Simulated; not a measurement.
Np⁷⁹⁺ (Z = 93, 14 electrons); electrons: [Ne] 3s2 3p2 (3p1/2: 2). Method: Dirac Kohn-Sham, PBE, spin-unpolarised, spherical densities, point nucleus; computed with the in-house radial solver.

Wanted: the electron density ρ(r) on a logarithmic scale.

The density falls from 3.0×10⁶ electrons/bohr³ at the inner end (r = 0.00054 bohr) to 0.001 at r = 0.418 bohr, a common measure of the size of an atom or ion. The steps in the slope mark the shells; the radial density has its minima at 0.019 bohr.

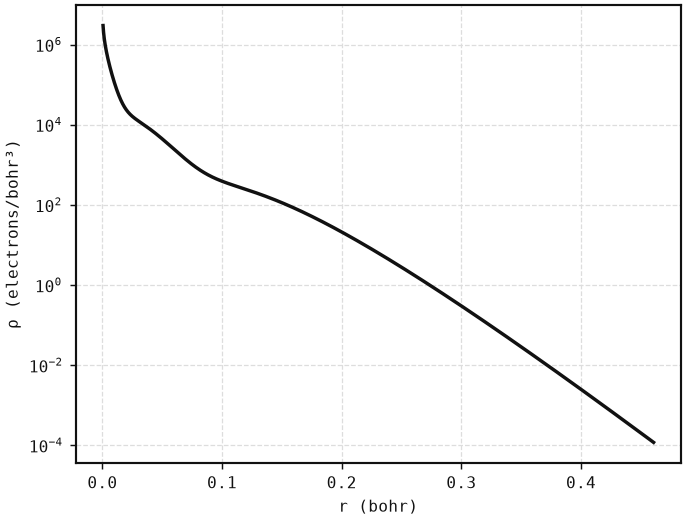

Run time: the run behind this took 0.09 s of wall time on one thread (processor not recorded).
